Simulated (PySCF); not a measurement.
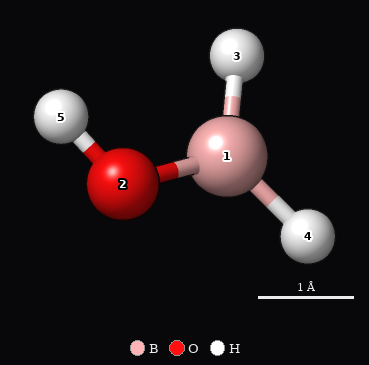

**Figure 1.** The structure (ball-and-stick view, seen at a tilt; atoms are numbered from 1 in the order of the input).

## BH₃O: frequency calculation

System: BH₃O.
Method: RKS PBE0-D4/def2-TZVP, density fitting (PySCF 2.14.0).

The geometry comes from this level: PBE0-D4/def2-TZVP.

Input file:
```python
import json, numpy as np
from pyscf import gto, scf, dft, mp, cc
EV, BOHR = 27.211386245988, 0.529177210903
mol = gto.M(atom="""
B -0.440894 -0.542673 -1.009893
O 0.260223 0.365436 -0.302344
H -0.434674 -0.520372 -2.211472
H -1.056807 -1.355077 -0.384509
H 0.736200 0.993883 -0.851209
""", basis="def2-tzvp", charge=0, spin=0, max_memory=7225, verbose=0)
def mean_field(mol, dm=None):
    mf = dft.RKS(mol, xc="pbe0").density_fit()
    mf.conv_tol = 1e-9; mf.grids.level = 4
    mf.kernel(dm0=dm)
    if not mf.converged: mf = mf.newton().run(mf.mo_coeff, mf.mo_occ)
    assert mf.converged
    return mf
def d4(mol):
    from pyscf.dispersion.dftd4 import DFTD4Dispersion
    real = gto.M(atom=[(mol.atom_pure_symbol(i), mol.atom_coord(i)) for i in range(5)], unit='B', charge=mol.charge, spin=None, basis='def2-svp', verbose=0)
    r = DFTD4Dispersion(real, xc="pbe0", atm=True).get_dispersion(grad=True); return r["energy"], r["gradient"]
def energy_and_gradient(mol, dm=None):
    mf = mean_field(mol, dm); e, g = d4(mol)
    return mf, (mf.e_tot + e) * EV, (mf.nuc_grad_method().kernel()[:5] + g) * EV / BOHR
out = {}
from pyscf.hessian import thermo
mf = mean_field(mol); n = mol.natm; h = mf.Hessian().kernel(); x0 = mol.atom_coords()
for i in range(n):
    for a in range(3):
        g = []
        for s in (1, -1):
            x = x0.copy(); x[i, a] += s * 0.005; g.append(d4(mol.set_geom_(x, unit='B', inplace=False))[1])
        h[i, :, a, :] += (g[0] - g[1]) / 0.01
for i in range(n): h[i, i] -= h[i].sum(0)  # translational sum rule: the analytic Hessian lacks the grid's response
w = thermo.harmonic_analysis(mol, h, imaginary_freq=False)['freq_wavenumber']; r = w[w > 0] * 1.239842e-4; T = [298.15, 498.15, 698.15, 898.15]
print("Vibrations: " + " ".join(f"{a:.2f}" for a in w) + f" cm⁻¹, zero-point energy {r.sum() / 2:.6f} eV")
A = [r.sum() / 2 + 8.617333e-5 * t * np.log(1 - np.exp(-r / 8.617333e-5 / t)).sum() for t in T]
out.update(energy=(mf.e_tot + d4(mol)[0]) * EV, converged=True, hessian=(h.transpose(0, 2, 1, 3).reshape(3 * n, -1) * EV / BOHR**2).round(5).tolist(), temperatures=T, free_energy=A)
out['s2'] = mf.spin_square()[0]; out['nelec'] = mol.nelec
print(f"Total energy {out['energy']:.6f} eV, <S^2> {out['s2']:.4f}")
json.dump(out, open("out.json", "w"), default=float)
```

Hardware: 4 threads of Oxide Virtual Turin-like, 27 GiB of memory available, shared host.

Launched with:
```bash
OMP_NUM_THREADS=4 python run.py
```

The program's output:
```
Vibrations: 782.64 883.98 1052.95 1173.07 1182.76 1385.02 2553.61 2656.73 3875.43 cm⁻¹, zero-point energy 0.963741 eV
Total energy -2770.864218 eV, <S^2> 0.0000
```

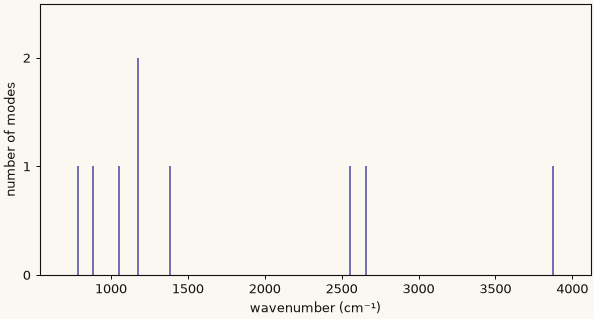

**Figure 2.** Harmonic vibrational wavenumbers from the force constants; neighbouring modes closer than 14 cm⁻¹ are counted in one stick. 9 modes from 783 to 3875 cm⁻¹, none imaginary.

Summary:

| quantity | value |
| --- | --- |
| outcome | converged |
| total energy | −2770.8642 eV |
| wall time | 33 s (CPU time 2 min) |
| peak memory | 1.1 GiB |
